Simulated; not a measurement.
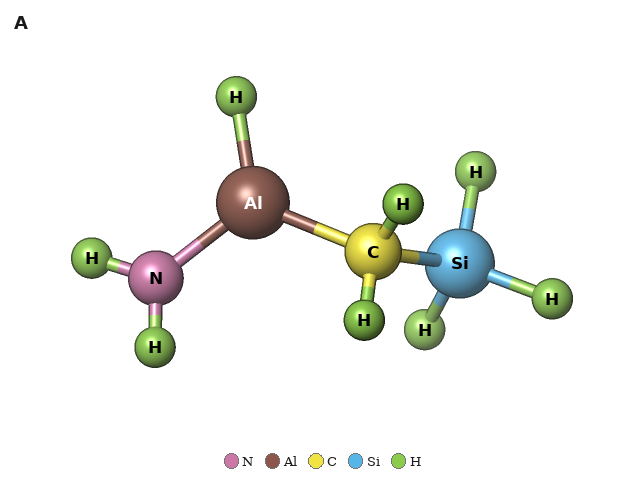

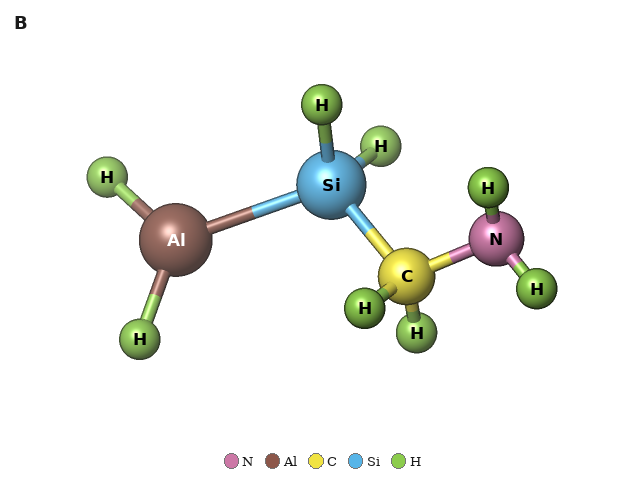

2 stationary structures of one formula. Geometries: PBE-D4/def2-SVP. Electronic energies: PBE-D4/def2-SVP, without zero-point energy. No frequency run is at hand to confirm each as a minimum. Each is one conformer, not always the lowest.

How are they related?

They are constitutional isomers of CH8AlNSi: A `[NH2][AlH][CH2][SiH3]`, B `NC[SiH2][AlH2]`.

Which structure is the most stable?

A is lowest; B lies 1.907 eV above it.

Run times: of two timed runs behind this, the shorter took 18 s of wall time and the longer 31 s, on 4 threads of Arm Neoverse V2 or virtual AMD Turin. Shared hosts; development build.
